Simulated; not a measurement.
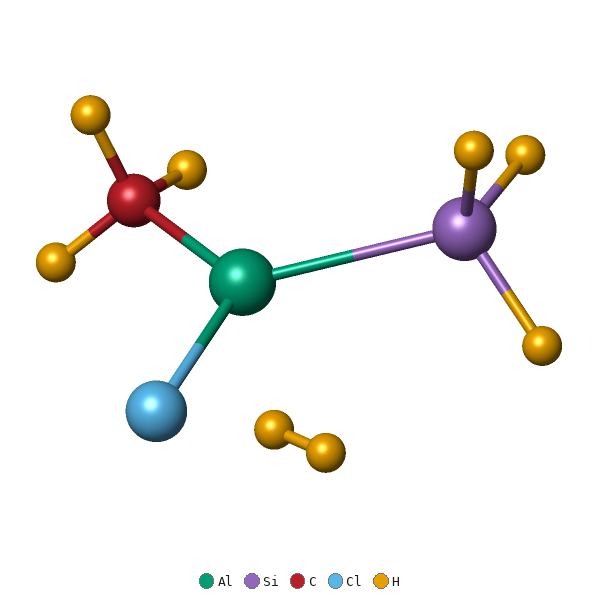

Harmonic vibrations computed with RKS PBE0-D4/def2-TZVP at a stationary point of the same level.

Q: Minimum or transition state?

A: A minimum: no imaginary frequency, and the lowest mode lies at 46 cm⁻¹.

Q: How many vibrational modes are there, and where do they lie?

A: 30 modes: 46, 87, 96, 103, 141, 152, 192, 205, 249, 348, 430, 450, 508, 582, 646, 682, 694, 862, 935, 939, 1219, 1439, 1440, 2194, 2203, 2205, 3037, 3113, 3133, 4279 cm⁻¹.

Cost: the PBE0-D4/def2-TZVP vibrational analysis behind this (12 atoms in its input) took 2.4 min of wall time on 4 threads of Arm Neoverse V2. The host was shared, so the time is rough. The program was a development build.
